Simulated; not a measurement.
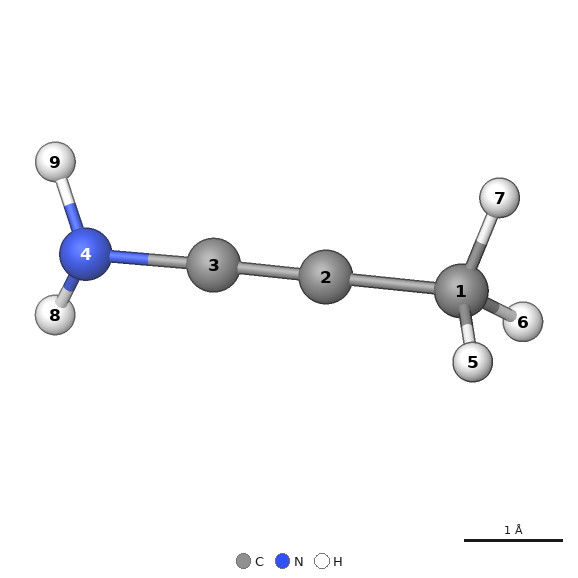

Atoms carry their numbers in the input. The geometry was computed by an optimisation with PBE0-D4/def2-TZVP. No frequency run is at hand to confirm it as a minimum.

> What is the geometry at C2?

C2 has 2 neighbours (C1 at 1.45, C3 at 1.20 Å); the arrangement is linear.

> How are the neighbours of atom 1 arranged?

C1 has 4 neighbours (C2 at 1.45, H5 at 1.09, H6 at 1.09, H7 at 1.09 Å); the arrangement is tetrahedral.

> How are the neighbours of atom 3 arranged?

C3 has 2 neighbours (C2 at 1.20, N4 at 1.35 Å); the arrangement is linear.

Cost: the PBE0-D4/def2-TZVP run behind this (9 atoms in its input) needed 19 s of wall time on 2 threads of Arm Neoverse V2. The host was shared, so the time is rough. The program was a development build.
